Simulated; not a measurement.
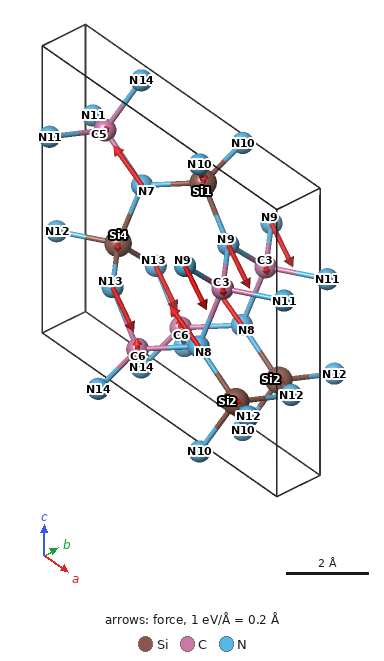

Starting geometry of a crystal of Si3C3N8 (built on the beta-nitride host type) with the computed forces as red arrows. The picture is a ball-and-stick view of the cell of the calculation, seen slightly off an axis.

These are results of DFT, PBE, plane waves, PAW, not measurements.

Input file:
```yaml
crystal:
  lattice:
    - [7.24160027, 0.0, 0.0]
    - [0.0, 2.76654185, 0.0]
    - [-3.62080013, 0.0, 6.2714098]
  atoms:
    - { symbol: Si, position: [0.59386372, 0.5, 0.82494615] }
    - { symbol: Si, position: [0.82494615, 0.0, 0.23108243] }
    - { symbol: C, position: [0.76891757, 0.0, 0.59386372] }
    - { symbol: Si, position: [0.23108243, 0.5, 0.40613628] }
    - { symbol: C, position: [0.17505385, 0.5, 0.76891757] }
    - { symbol: C, position: [0.40613628, 0.0, 0.17505385] }
    - { symbol: "N", position: [0.33333334, 0.5, 0.66666667] }
    - { symbol: "N", position: [0.66666666, 0.0, 0.33333333] }
    - { symbol: "N", position: [0.70065891, 0.5, 0.6698534] }
    - { symbol: "N", position: [0.6698534, 0.0, 0.96919449] }
    - { symbol: "N", position: [0.03080551, 0.0, 0.70065891] }
    - { symbol: "N", position: [0.96919449, 0.5, 0.29934109] }
    - { symbol: "N", position: [0.29934109, 0.0, 0.3301466] }
    - { symbol: "N", position: [0.3301466, 0.5, 0.03080551] }
kpoints:
  mp_grid: { grid: [4, 8, 4] }
hamiltonian:
  xc: pbe
scf:
  occupations: { method: fermi_dirac, width: 0.02 }
relax:
  f_tol: 0.005
  cell: {}
```

### Is this structure relaxed? If not, where do the atoms go?

It isn't relaxed: the largest force vector, on N atoms, is 6.17 eV/Å. The final displacements follow the starting forces only in part (cosine between the two patterns 0.72). N13 moves most relative to the cell: 0.19 Å roughly along −c. Largest moves by element: N 0.19 Å, Si 0.09 Å, C 0.09 Å. Cell: a 7.242 → 7.072 Å (−2.3 %), b 2.767 → 2.730 Å (−1.3 %), c 7.242 → 7.176 Å (−0.9 %), β 120.0° → 121.2°. Volume −5.7 %. Some distances before and after: C6–N13 1.652 → 1.428 Å, C6–N8 1.646 → 1.463 Å, C5–N7 1.646 → 1.492 Å, C3–N11 1.652 → 1.521 Å. Among the angles between lasting bonds that change: Si1–N7–Si4 120.0° → 105.0°, N7–Si4–N12 106.8° → 93.1°, N8–C3–N11 106.8° → 118.8°. The space group stays Pm (No. 6). Over 13 accepted moves (16 points after the start) the energy falls by 2.488 eV per cell of the calculation. Largest force component: 5.7 eV/Å at the start, 0.0049 eV/Å at the end. The pressure goes from −5.99 to −0.01 GPa. The line search rejected the trial step at point 10 of the run, counted from 0. The SCF was repeated twice at an unchanged geometry on a basis and grid sized afresh for the cell, which shifted the energy by 23.2 meV per cell of the calculation at most.

Timing: the PBE relaxation behind this (14 atoms in its input) took 99 s of wall time on one NVIDIA H100 GPU, with 2 threads of AMD EPYC 7R13 (Zen 3). The machine was shared, and the program was a development build.
